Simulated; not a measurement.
**HNOSi2 (SMILES O=[SiH]N=[Si]): density, localisation and related maps**

```xyz
5

N    -1.7928    1.0233   -2.8668
O     0.7512   -0.1128   -1.9982
Si   -3.0725    1.9484   -2.6016
Si   -0.3865    0.0649   -3.0406
H    -0.4041   -0.6002   -4.3789
```

Geometry: BLYP-D3(BJ)/def2-SVP.

Method: isolated molecule in a Gaussian basis; Kohn-Sham density functional theory, functional PBE0.

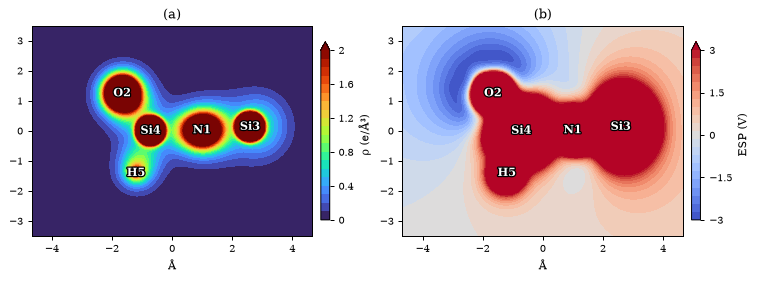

Figure 1. (a) total electron density; (b) molecular electrostatic potential on the molecular plane.

What does the map show?

- The plane passes through N, O, Si and H nuclei.
- Si–O (1.55 Å): the density is about 1.4 e/Å³ at the midpoint.
- Si–N (1.60 Å): the density is about 1.3 e/Å³ at the midpoint.
- Si–H (1.49 Å): the density is about 0.83 e/Å³ at the midpoint.
- Si–N (1.71 Å): ρ is about 1.1 e/Å³ halfway.
- In this plane, outside the dense part of the molecule, the potential is most negative (−2.9 V) near O2.

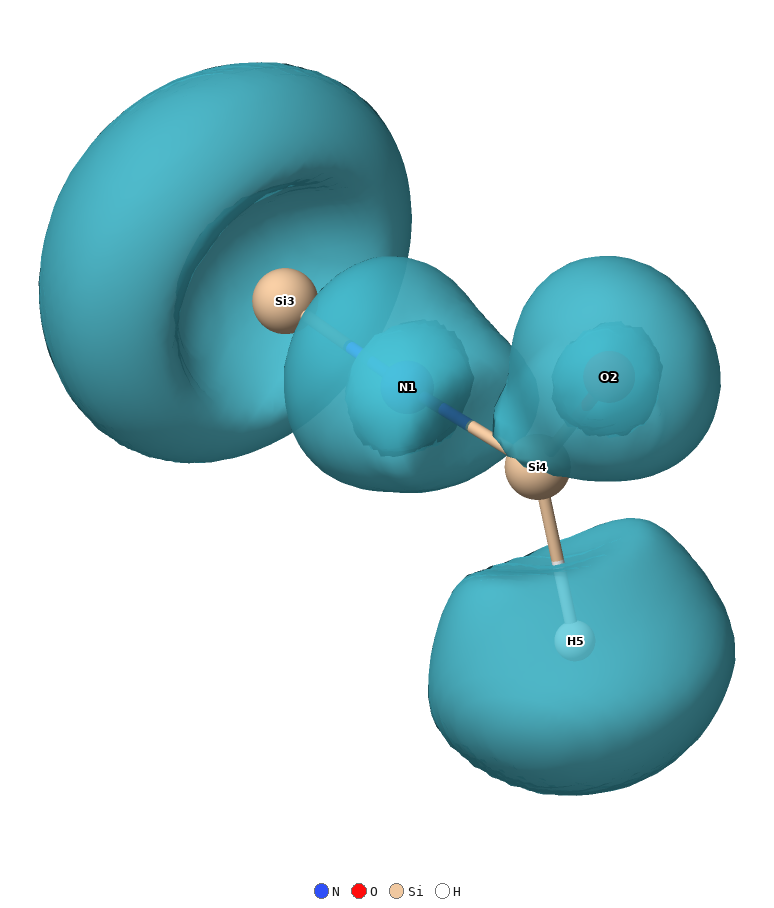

Figure 2. Isosurface of the ELF at 0.75 (cyan), seen at an oblique angle. Core shells and regions of very low density are left out.

Where are the electrons localised?

At this value the surface marks out one region on N in which the atom's valence shell and bonds are merged, one lobe on Si, pointing away from the bonds (lone pairs), one region wrapped around H (its valence shell) and one region wrapped around O (its lone pairs, merged into a ring or cap). Profiles from the grid: Si–O (1.55 Å): the ELF peaks at about 0.80 between the atoms: a short, strongly polar bond. Si–N (1.60 Å): the ELF peaks at about 0.85 between the atoms: a polar covalent bond.

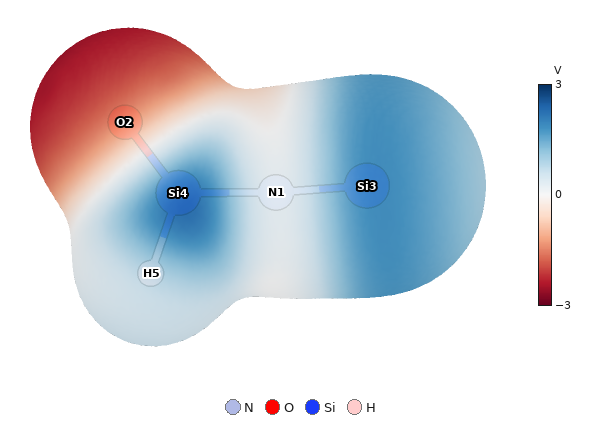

Figure 3. The electrostatic potential painted on the density surface at 0.002 e/bohr³, seen at a tilt; the colour scale runs from red (negative) to blue (positive).

Which sites attract a positive test charge, and which a negative one?

A positive charge is drawn to the negative regions and a negative charge to the positive ones. The most negative region (about −2.5 V, or −58 kcal/mol for a unit charge) lies over O2, the most positive (about +2.2 V, or +51 kcal/mol for a unit charge) over Si4. O2 is a likely acceptor of a hydrogen bond.

How polar is the molecule by this calculation?

Its dipole moment is 5.92 D.

Time and hardware: the run behind this (5 atoms in its input) took 6.3 s (wall time) on one thread of Arm Neoverse V1. The command was `dft run input.yaml --threads 1 --pin off --max-ram 2610MiB --events-out events.jsonl --progress --plain --runs-dir runs`. The host was shared, so the time is rough. The program was a development build.
